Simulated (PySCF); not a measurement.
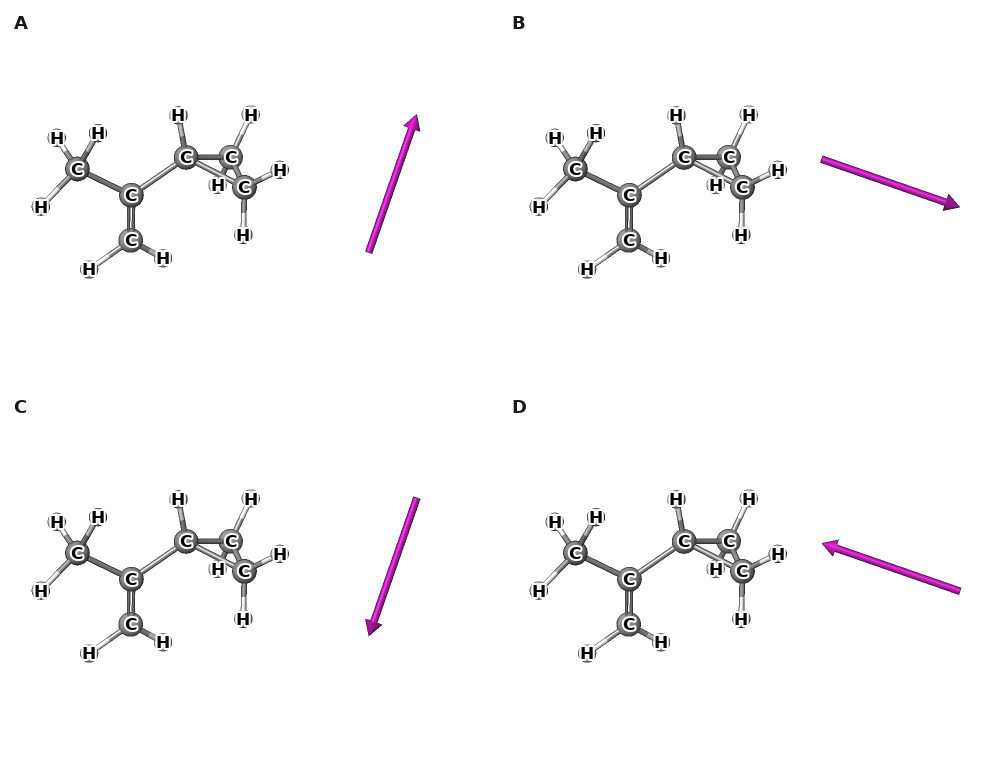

The same molecule four times, each with an arrow. Geometry: a distorted geometry made from a computed GFN2-xTB structure, not a minimum. Method: CAM-B3LYP/def2-SVPD, gas phase (PySCF 2.14.0).

### Which arrow points along the dipole moment, from the negative to the positive end?

A. The dipole moment is 0.48 D.

Cost: the TDDFT CAM-B3LYP/def2-SVPD run behind this (16 atoms in its input) took 26 s of wall time on one thread (processor not recorded).
